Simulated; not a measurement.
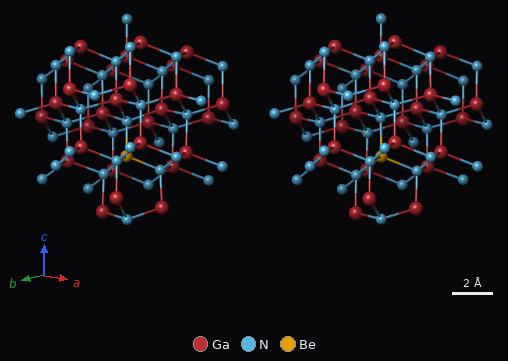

Two geometries of a defect cell of composition Ga₄₇N₄₈Be (cell charge +1), drawn at one scale. One is the start of a relaxation, the other its converged end. Style: ball-and-stick. Shown: the atoms within 5.8 Å of the atom that moves most (axes of the cell of the calculation (origin shifted)), from a free direction.

The calculation used DFT, PBEsol, PAW, plane waves. Set-up: plane-wave cutoff 420 eV; k-point mesh 1 × 1 × 1; mesh shifted by (0.25, 0.25, 0.25); collinear spin; atoms relaxed in a fixed cell; force threshold 0.03 eV/Å; at most 80 steps.

**Which geometry has the lower energy?**

The left one is the relaxed one. The energy falls by 1.769 eV per cell of the calculation in 5 accepted moves (6 points after the start). Largest force component: 1.4 eV/Å at the start, 0.017 eV/Å at the end. 1 step only repeated the SCF at the same geometry. The atom that moves furthest is an N atom (0.19 Å along −c). Largest moves by element: N 0.19 Å, Ga 0.12 Å, Be 0.07 Å. The cell stays as it was. Some distances before and after: Be–N 2.016 → 1.802 Å, Be–N 1.988 → 1.798 Å, Be–N 1.929 → 1.834 Å, Ga–N 1.876 → 1.967 Å. Among the angles between lasting bonds that change: Ga–N–Be 105.8° → 112.8°, N–Ga–N 106.7° → 112.8°, Ga–N–Ga 112.6° → 106.7°. The program noted that the starting moments weren't kept.

Limits of the set-up: the cell is charged, on a uniform background, and energies carry no finite-size correction.

Run time: the PBEsol relaxation behind this (96 atoms in its input) needed 10 s of wall time on one NVIDIA H100 GPU, with 11 threads of AMD EPYC 7R13. Launch command: `dft run in.yaml --threads 11 --pin off --max-ram 112100MiB --runs-dir r --events-out ev --progress --plain --backend cuda --devices 0, --max-vram 75GiB`. The host was shared with other jobs. The program was a development build.
